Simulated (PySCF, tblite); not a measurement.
# C6H15AlOSi: geometry, infrared bands and NMR shifts

What infrared bands and NMR shifts should C6H15AlOSi (`[AlH2][O][C@@H]1CCC[C@H]1C[SiH3]`) show?

Programs: tblite 0.8.0 and PySCF 2.14.0, with density-fitted response routines of our own. Each step states its level of theory. These are calculated values for one molecule in the gas phase, unless marked as measured. Atoms are numbered from 0 throughout.

**1. The starting structure**

24 atoms, charge 0, multiplicity 1; geometry from: force field or distance geometry start.

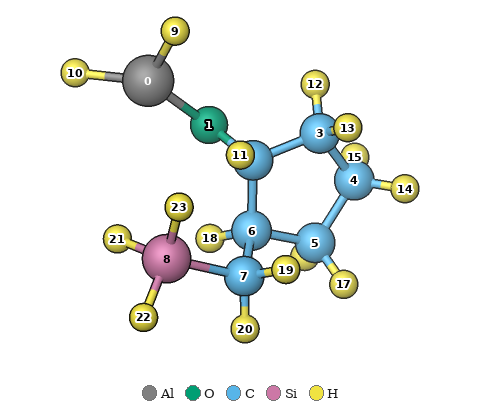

The starting geometry (aluminium grey, oxygen teal, carbon blue, silicon pink, hydrogen yellow), atoms numbered.

**2. Geometry optimisation with GFN2-xTB**

What the job is given:

```
{"job": {"kind": "relax", "xc": "GFN2-xTB", "basis": "xTB"}, "charge": 0, "multiplicity": 1}
Al     1.660300     2.518200    -0.750000
O      1.234500     0.756100    -1.121900
C      0.667900     0.131900     0.006800
C      1.572100    -1.007300     0.356200
C      0.943900    -2.269500    -0.144800
C     -0.478500    -1.952800    -0.525400
C     -0.654700    -0.451700    -0.440300
C     -1.731400    -0.072500     0.562800
Si    -1.896900     1.770400     0.656000
H      2.632600     2.811200     0.501800
H      1.517900     3.584600    -1.958000
H      0.574700     0.839700     0.845100
H      2.568600    -0.852600    -0.120000
H      1.711900    -1.062400     1.451600
H      0.992100    -3.050300     0.636100
H      1.519800    -2.577800    -1.042800
H     -0.672000    -2.295200    -1.555000
H     -1.197000    -2.507800     0.119000
H     -0.938900    -0.055700    -1.421700
H     -1.474500    -0.465600     1.563500
H     -2.722700    -0.515300     0.303600
H     -1.642100     2.326500    -0.664100
H     -3.255000     2.151600     1.102300
H     -0.944300     2.266100     1.647100
```

Command:

```console
> OMP_NUM_THREADS=1 python probes_run.py task.json out
```

This one command runs all jobs of the session in turn.

The program printed:

```text
step      E/eV     max force
  0    -745.65285    3.527
  1    -746.03244    2.434
  2    -746.24063    1.368
  3    -746.31033    1.204
  4    -746.41118    0.599
  5    -746.42572    0.480
  6    -746.45880    0.424
  7    -746.46940    0.449
  8    -746.48738    0.336
  9    -746.49494    0.269
 10    -746.50640    0.353
 11    -746.51953    0.492
 12    -746.54169    0.611
 13    -746.56870    0.549
 14    -746.59610    0.397
 15    -746.61892    0.358
 16    -746.64299    0.485
 17    -746.67561    0.478
 18    -746.70096    0.347
 19    -746.72256    0.356
 20    -746.74761    0.534
 21    -746.77950    0.715
 22    -746.81836    0.645
 23    -746.85140    0.366
 24    -746.87048    0.391
 25    -746.89187    0.420
 26    -746.91091    0.342
 27    -746.93993    0.257
 28    -746.96312    0.284
 29    -746.98198    0.312
 30    -746.99668    0.290
 31    -747.01288    0.252
 32    -747.02809    0.276
 33    -747.04174    0.249
 34    -747.05235    0.232
 35    -747.06053    0.195
 36    -747.06698    0.174
 37    -747.07293    0.159
 38    -747.07835    0.155
 39    -747.08377    0.135
 40    -747.08856    0.123
 41    -747.09240    0.130
 42    -747.09610    0.138
 43    -747.10057    0.140
 44    -747.10550    0.151
 45    -747.10980    0.143
 46    -747.11304    0.115
 47    -747.11581    0.101
 48    -747.11847    0.100
 49    -747.12083    0.095
 50    -747.12275    0.096
 51    -747.12455    0.113
 52    -747.12673    0.101
 53    -747.12970    0.110
 54    -747.13329    0.120
 55    -747.13708    0.147
 56    -747.14127    0.166
 57    -747.14639    0.140
 58    -747.15197    0.157
 59    -747.15742    0.134
 60    -747.16126    0.121
 61    -747.16429    0.111
 62    -747.16683    0.122
 63    -747.17009    0.130
 64    -747.17278    0.119
 65    -747.17579    0.096
 66    -747.17799    0.088
 67    -747.17973    0.083
 68    -747.18123    0.082
 69    -747.18286    0.085
 70    -747.18439    0.062
 71    -747.18547    0.060
 72    -747.18606    0.042
 73    -747.18646    0.037
 74    -747.18678    0.040
 75    -747.18704    0.028
 76    -747.18723    0.028
 77    -747.18742    0.028
 78    -747.18768    0.033
 79    -747.18800    0.036
 80    -747.18830    0.040
 81    -747.18852    0.035
 82    -747.18872    0.036
 83    -747.18897    0.035
 84    -747.18927    0.038
 85    -747.18953    0.035
 86    -747.18971    0.030
 87    -747.18986    0.031
 88    -747.19008    0.036
 89    -747.19037    0.039
 90    -747.19068    0.035
 91    -747.19094    0.031
 92    -747.19116    0.031
 93    -747.19145    0.037
 94    -747.19186    0.055
 95    -747.19233    0.051
 96    -747.19270    0.032
 97    -747.19297    0.035
 98    -747.19323    0.037
 99    -747.19354    0.039
100    -747.19379    0.030
101    -747.19394    0.024
102    -747.19402    0.020
103    -747.19409    0.017
104    -747.19417    0.016
105    -747.19423    0.019
106    -747.19428    0.019
107    -747.19432    0.016
108    -747.19436    0.015
109    -747.19441    0.015
110    -747.19445    0.015
111    -747.19448    0.014
112    -747.19452    0.015
113    -747.19459    0.020
114    -747.19468    0.024
115    -747.19479    0.022
116    -747.19489    0.021
117    -747.19499    0.023
118    -747.19510    0.022
119    -747.19529    0.037
120    -747.19559    0.045
121    -747.19604    0.049
122    -747.19662    0.049
123    -747.19726    0.056
124    -747.19799    0.063
125    -747.19887    0.066
126    -747.19989    0.080
127    -747.20028    0.117
128    -747.20165    0.093
129    -747.20262    0.066
130    -747.20466    0.095
131    -747.20589    0.100
132    -747.20778    0.097
133    -747.20930    0.103
134    -747.21025    0.081
135    -747.21222    0.084
136    -747.21393    0.079
137    -747.21712    0.075
138    -747.21833    0.076
139    -747.22077    0.091
140    -747.22086    0.107
141    -747.22365    0.113
142    -747.22502    0.078
143    -747.22749    0.071
144    -747.22843    0.077
145    -747.22939    0.068
146    -747.23041    0.053
147    -747.23158    0.054
148    -747.23249    0.048
149    -747.23294    0.048
150    -747.23312    0.035
151    -747.23350    0.030
152    -747.23374    0.022
153    -747.23393    0.021
154    -747.23403    0.021
155    -747.23410    0.018
156    -747.23417    0.016
157    -747.23423    0.014
158    -747.23427    0.013
159    -747.23432    0.015
160    -747.23438    0.020
161    -747.23444    0.023
162    -747.23450    0.022
163    -747.23457    0.020
164    -747.23466    0.023
165    -747.23480    0.031
166    -747.23497    0.036
167    -747.23512    0.029
168    -747.23523    0.017
169    -747.23532    0.018
170    -747.23540    0.026
171    -747.23548    0.026
172    -747.23553    0.017
173    -747.23558    0.011
174    -747.23561    0.013
175    -747.23566    0.016
176    -747.23570    0.012
177    -747.23574    0.013
178    -747.23579    0.014
179    -747.23584    0.018
180    -747.23591    0.020
181    -747.23597    0.013
182    -747.23602    0.013
183    -747.23607    0.019
184    -747.23612    0.022
185    -747.23617    0.015
186    -747.23621    0.010
187    -747.23623    0.010
```

Relaxation path: (not every step is listed)

```csv
step,energy from step 0 (eV),largest force (eV/Å)
0,0.0000,3.5275
1,-0.3796,2.4345
2,-0.5878,1.3679
3,-0.6575,1.2045
4,-0.7583,0.5991
5,-0.7729,0.4802
6,-0.8060,0.4241
7,-0.8166,0.4494
8,-0.8345,0.3358
25,-1.2390,0.4199
42,-1.4433,0.1376
59,-1.5046,0.1336
76,-1.5344,0.0279
93,-1.5386,0.0367
110,-1.5416,0.0146
127,-1.5474,0.1173
144,-1.5756,0.0772
161,-1.5816,0.0227
178,-1.5829,0.0140
182,-1.5832,0.0130
183,-1.5832,0.0193
184,-1.5833,0.0223
185,-1.5833,0.0154
186,-1.5834,0.0102
187,-1.5834,0.0100
```

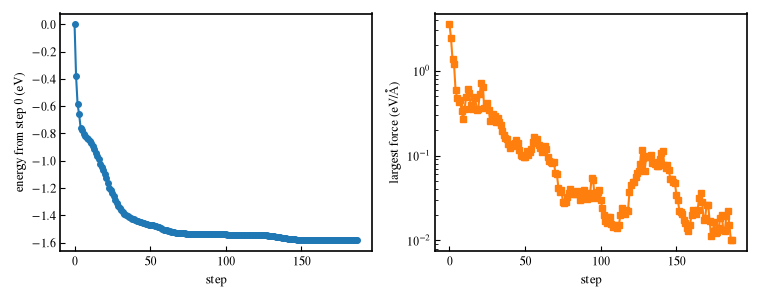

Energy and force, step by step.

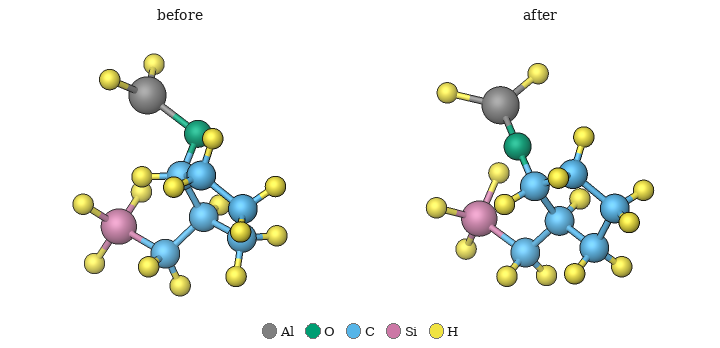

Before and after, at one scale.

Distances of close pairs at the start and the end, largest changes first:

```csv
bond,before (Å),after (Å),change (Å)
Al0–O1,1.851,1.643,-0.208
Al0–H10,1.618,1.537,-0.081
Al0–H9,1.612,1.536,-0.076
C7–Si8,1.853,1.909,+0.056
C2–C3,1.496,1.544,+0.048
C3–C4,1.496,1.537,+0.041
Si8–H21,1.455,1.492,+0.037
C3–H12,1.115,1.090,-0.025
```

The final coordinates are the input of the step that follows.

**3. Infrared spectrum with GFN2-xTB**

What the job is given:

```
{"job": {"kind": "ir", "xc": "GFN2-xTB", "basis": "xTB"}, "charge": 0, "multiplicity": 1}
Al     1.394376     2.629797    -0.605286
O      1.188938     1.141214     0.059071
C      0.764924    -0.112293     0.485063
C      1.765575    -1.239240     0.149423
C      0.946240    -2.367256    -0.497280
C     -0.507075    -2.043972    -0.151690
C     -0.546842    -0.517599    -0.208460
C     -1.792891     0.109601     0.403288
Si    -1.782397     2.018096     0.439167
H      1.495357     3.852644     0.318930
H      1.735329     2.757007    -2.098565
H      0.600616    -0.066427     1.570318
H      2.522474    -0.851831    -0.532633
H      2.270781    -1.582226     1.051696
H      1.247955    -3.349452    -0.136387
H      1.075204    -2.352121    -1.579837
H     -1.213328    -2.507265    -0.839257
H     -0.739826    -2.379833     0.861036
H     -0.461439    -0.195437    -1.252920
H     -1.917432    -0.270913     1.420353
H     -2.659603    -0.239657    -0.163200
H     -1.074680     2.590993    -0.743032
H     -3.179287     2.466547     0.403930
H     -1.144704     2.529386     1.653827
```

The program printed:

```text
mode    cm-1     km/mol
  1      35.4      0.28
  2      74.4      0.12
  3      94.2      3.65
  4     122.0      0.51
  5     147.0      5.78
  6     157.0      0.19
  7     187.5      5.61
  8     212.5      7.94
  9     277.1      2.21
 10     353.8      2.72
 11     381.3      3.75
 12     415.5     48.86
 13     445.6      2.45
 14     507.3     59.07
 15     514.4     60.78
 16     549.4    455.24
 17     582.1     42.64
 18     609.0     11.01
 19     697.8      7.15
 20     746.8      8.44
 21     767.0    185.81
 22     777.2     26.46
 23     796.7    303.11
 24     815.8    101.57
 25     824.2    265.31
 26     846.7    153.35
 27     891.6     77.62
 28     956.4      2.55
 29     979.5      3.37
 30     996.7      7.50
 31    1059.9     15.03
 32    1084.8      7.09
 33    1098.0      3.20
 34    1110.0      4.85
 35    1137.7      0.53
 36    1167.7     33.94
 37    1190.0      5.38
 38    1207.0      7.96
 39    1238.4    153.59
 40    1242.0     15.01
 41    1268.2      8.50
 42    1292.4      3.09
 43    1299.0      5.45
 44    1304.5      0.28
 45    1316.3      0.23
 46    1331.4      3.34
 47    1351.6      7.60
 48    1474.1      1.29
 49    1477.3      0.74
 50    1488.7      0.87
 51    1502.1      1.08
 52    1808.8    492.91
 53    1831.4     92.28
 54    1981.5    633.57
 55    2235.4    361.32
 56    2255.1    246.23
 57    2876.2     42.30
 58    2922.6     32.08
 59    2953.3     43.34
 60    2967.0     19.47
 61    2972.8     33.04
 62    2985.5      4.96
 63    3000.5     50.56
 64    3004.0     47.52
 65    3007.2     75.57
 66    3012.1     53.89
```

Which atoms move in the most intense modes:

```
cm⁻¹  km/mol                                  atoms
 549   455.2            H9 39 %, H10 39 %, Al0 10 %
 767   185.8  H23 39 %, H21 19 %, C7 15 %, Si8 11 %
 797   303.1           H22 35 %, H23 21 %, H21 16 %
 824   265.3  H21 14 %, H10 12 %, H9 12 %, H22 11 %
1809   492.9                      H10 48 %, H9 47 %
1982   633.6                               H21 96 %
2235   361.3                               H22 96 %
2255   246.2                               H23 96 %
```

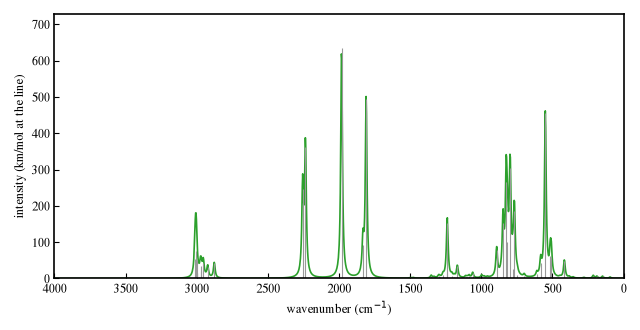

The infrared spectrum from these modes, unscaled. Lines are broadened to a width of 14 cm⁻¹ (Lorentzian).

**4. Nuclear shieldings: PBE0/pcSseg-1**

The job, as its differences from that of step 3:

```diff
@@ -1,2 +1,2 @@
-{"job": {"kind": "ir", "xc": "GFN2-xTB", "basis": "xTB"}, "charge": 0, "multiplicity": 1}
+{"job": {"kind": "nmr", "xc": "PBE0", "basis": "pcSseg-1"}, "charge": 0, "multiplicity": 1}
 Al     1.394376     2.629797    -0.605286
```

Method: GIAO PBE0/pcSseg-1 NMR shielding, non-relativistic, gas phase.

The program printed:

```text
coarse grid: 20152 points
cycle   1  E = -843.9726420270  dE =  9.007e-01  |g| = 8.091e-01  |ddm| = 4.337e+00
cycle   2  E = -843.7164432204  dE =  2.562e-01  |g| = 1.386e+00  |ddm| = 1.969e+00
cycle   3  E = -844.0989192772  dE = -3.825e-01  |g| = 1.629e-01  |ddm| = 1.474e+00
cycle   4  E = -844.1037097610  dE = -4.790e-03  |g| = 6.409e-02  |ddm| = 1.933e-01
cycle   5  E = -844.1047130942  dE = -1.003e-03  |g| = 9.082e-03  |ddm| = 6.759e-02
cycle   6  E = -844.1047301310  dE = -1.704e-05  |g| = 3.857e-03  |ddm| = 1.386e-02
cycle   7  E = -844.1047336678  dE = -3.537e-06  |g| = 5.291e-04  |ddm| = 4.154e-03
final grid: 182856 points
cycle   8  E = -844.1701146345  dE = -5.050e-05  |g| = 1.101e-02  |ddm| = 3.724e-02
cycle   9  E = -844.1700879986  dE =  2.664e-05  |g| = 1.609e-02  |ddm| = 2.140e-02
cycle  10  E = -844.1701403498  dE = -5.235e-05  |g| = 1.494e-03  |ddm| = 1.314e-02
cycle  11  E = -844.1701407904  dE = -4.406e-07  |g| = 3.542e-04  |ddm| = 1.624e-03
cycle  12  E = -844.1701408166  dE = -2.614e-08  |g| = 7.473e-05  |ddm| = 4.225e-04
cycle  13  E = -844.1701408176  dE = -1.049e-09  |g| = 3.207e-05  |ddm| = 1.071e-04
cycle  14  E = -844.1701408178  dE = -2.417e-10  |g| = 3.728e-06  |ddm| = 2.952e-05
converged SCF energy = -844.1701408178

GIAO shielding tensors (ppm)
atom      isotropic    diamagn.    paramagn.     s11        s22        s33       span
  0 Al     407.952     796.191    -388.239    347.747    396.130    479.981    132.234
  1 O      231.840     400.046    -168.206    184.422    202.840    308.257    123.835
  2 C      101.425     243.901    -142.476     70.407    101.630    132.238     61.831
  3 C      147.245     248.062    -100.817    109.541    154.862    177.331     67.790
  4 C      160.664     248.430     -87.766    136.886    168.763    176.344     39.458
  5 C      147.021     248.685    -101.664    117.035    151.094    172.933     55.897
  6 C      133.662     249.033    -115.371    116.933    139.243    144.811     27.878
  7 C      171.227     249.847     -78.621    155.080    167.213    191.387     36.307
  8 Si     415.438     879.305    -463.867    383.208    409.762    453.344     70.136
  9 H       27.184      29.326      -2.142     23.608     25.219     32.727      9.119
 10 H       27.184      29.921      -2.737     23.549     25.223     32.781      9.232
 11 H       27.382      32.706      -5.324     25.269     28.108     28.768      3.499
 12 H       29.925      30.496      -0.571     25.659     28.896     35.219      9.560
 13 H       29.358      30.001      -0.643     24.870     27.952     35.253     10.383
 14 H       30.035      28.729       1.306     25.135     27.266     37.704     12.570
 15 H       29.733      30.289      -0.556     25.444     27.529     36.225     10.781
 16 H       29.881      30.887      -1.006     25.297     28.248     36.097     10.801
 17 H       30.578      31.956      -1.378     26.355     29.874     35.507      9.152
 18 H       30.045      34.653      -4.608     27.457     30.493     32.185      4.728
 19 H       31.002      31.611      -0.608     26.826     29.876     36.305      9.478
 20 H       30.336      30.787      -0.452     24.546     29.226     37.235     12.690
 21 H       27.479      31.148      -3.669     23.018     28.402     31.017      7.999
 22 H       27.528      28.441      -0.913     23.802     25.060     33.722      9.919
 23 H       27.308      29.610      -2.302     24.442     25.465     32.017      7.575
```

Run time: 1.7 min. Hardware: 1 thread of Arm Neoverse N1, shared host; peak memory 1.1 GiB.

The references, computed at this level on geometries of the same kind, shield at (ppm): 1H TMS 31.72, 13C TMS 186.9, 29Si TMS 349.2, 17O H2O 336.1, 27Al AlH4- 490.0. Their shielding less the atom's gives the shift. The references are single molecules in the gas phase, so shifts against H2O, NH3, PH3, H3PO4 or CFCl3 are not on the usual liquid scales and can be off by tens of ppm. Shifts against hydride references such as AlH4− lie on their own scale. Atoms listed in one row are averaged.

| atoms | environment | σ (ppm) | δ (ppm) |
| --- | --- | --- | --- |
| C2 | sp3 CH bonded to O | 101.4 | 85.5 |
| C6 | sp3 CH in a ring | 133.7 | 53.3 |
| C5 | sp3 CH2 in a ring | 147.0 | 39.9 |
| C3 | sp3 CH2 in a ring | 147.2 | 39.7 |
| C4 | sp3 CH2 in a ring | 160.7 | 26.3 |
| C7 | sp3 CH2 bonded to Si | 171.2 | 15.7 |
| H9, H10 | hydrogen on an aluminium bonded to O | 27.18 | 4.53 |
| H11 | hydrogen on an sp3 CH bonded to O | 27.38 | 4.33 |
| H21, H22, H23 | hydrogen on a silicon bonded to C | 27.44 | 4.28 |
| H13 | hydrogen on an sp3 CH2 in a ring | 29.36 | 2.36 |
| H15 | hydrogen on an sp3 CH2 in a ring | 29.73 | 1.98 |
| H16 | hydrogen on an sp3 CH2 in a ring | 29.88 | 1.84 |
| H12 | hydrogen on an sp3 CH2 in a ring | 29.92 | 1.79 |
| H14 | hydrogen on an sp3 CH2 in a ring | 30.03 | 1.68 |
| H18 | hydrogen on an sp3 CH in a ring | 30.04 | 1.67 |
| H20 | hydrogen on an sp3 CH2 bonded to Si | 30.34 | 1.38 |
| H17 | hydrogen on an sp3 CH2 in a ring | 30.58 | 1.14 |
| H19 | hydrogen on an sp3 CH2 bonded to Si | 31.00 | 0.71 |
| Al0 | aluminium bonded to O, 2 H | 408.0 | 82.0 |
| O1 | oxygen bonded to C, Al | 231.8 | 104.2 |
| Si8 | silicon bonded to C, 3 H | 415.4 | -66.3 |

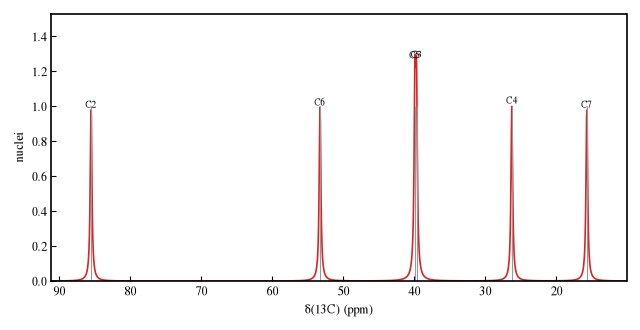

13C lines at the computed shifts, without couplings. Lines are broadened to a width of 0.28 ppm (Lorentzian).

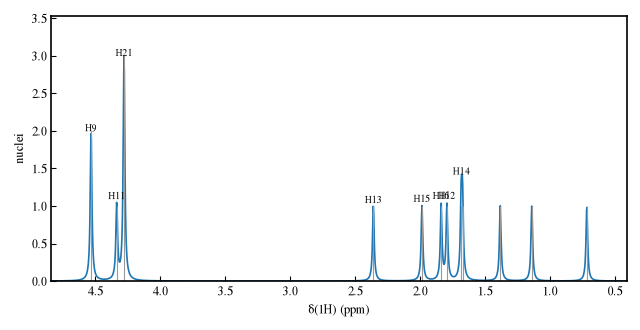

1H lines at the computed shifts, without couplings. Lines are broadened to a width of 0.02 ppm (Lorentzian).

Charges from the same density, by scheme (e):

```
atoms  Mulliken    IAO  Hirshfeld  ESP fit
  Al0      0.94   0.86       0.49     0.98
   O1     -0.76  -0.67      -0.28    -0.67
   C2      0.20   0.11       0.05     0.39
   C3     -0.16  -0.28      -0.08    -0.30
   C4     -0.22  -0.26      -0.07    -0.05
   C5     -0.14  -0.26      -0.07    -0.21
   C6     -0.36  -0.11      -0.03     0.27
   C7     -0.43  -0.53      -0.15    -0.46
  Si8      0.49   0.63       0.33     0.47
```

Hirshfeld charges:

Al0 0.49; O1 -0.28; C2 0.05; C3 -0.08; C4 -0.07; C5 -0.07; C6 -0.03; C7 -0.15; Si8 0.33; H9 -0.18; H10 -0.18; H11 0.03; H12 0.04; H13 0.04; H14 0.04; H15 0.04; H16 0.04; H17 0.04; H18 0.03; H19 0.04; H20 0.04; H21 -0.07; H22 -0.08; H23 -0.07

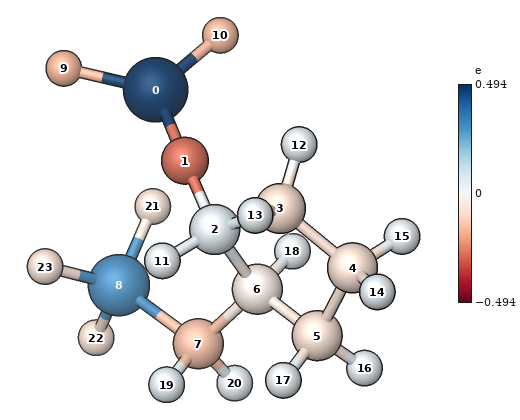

Hirshfeld charges, as colours on the atoms.

Mayer bond orders: Al0–O1 0.87, O1–C2 0.80, C2–C3 1.02, C3–C4 1.04, C4–C5 1.04, C5–C6 1.00, C6–C7 1.03, C7–Si8 0.92, C6–C2 0.98.

Ring of atoms C2, C3, C4, C5, C6: NICS(0) -4.7, NICS(1) -3.5, NICS(1)zz -1.3 ppm (means of both faces).

**5. What came out**

| quantity | value |
| --- | --- |
| strongest single infrared mode (GFN2-xTB) | 1982 cm⁻¹, 634 km/mol |
| zero-point energy (GFN2-xTB) | 117.5 kcal/mol |
| 13C shifts against TMS (PBE0/pcSseg-1) | 85.5, 53.3, 39.9, 39.7, 26.3, 15.7 ppm |
| 1H shifts against TMS (PBE0/pcSseg-1, means over atoms taken as alike) | 4.53, 4.33, 4.28, 2.36, 1.98, 1.84, 1.79, 1.68, 1.67, 1.38, 1.14, 0.71 ppm |
| 27Al shifts against AlH4- (PBE0/pcSseg-1) | 82.0 ppm |
| 17O shifts against H2O (PBE0/pcSseg-1) | 104.2 ppm |
| 29Si shifts against TMS (PBE0/pcSseg-1) | -66.3 ppm |

**Reading.** Over 187 steps the energy fell by 1.583 eV; of the close pairs, Al0–O1 changed most, 1.851 to 1.643 Å. All 66 modes are real, so the xTB geometry is a minimum. The strongest single mode, at 1982 cm⁻¹, moves mainly H21. GFN2-xTB is a fitted tight-binding method: band positions and strengths are rough. Its intensities can rank the bands wrongly. At PBE0/pcSseg-1: Shielding is most anisotropic at Al0 (span 132 ppm, paramagnetic term -388 ppm).
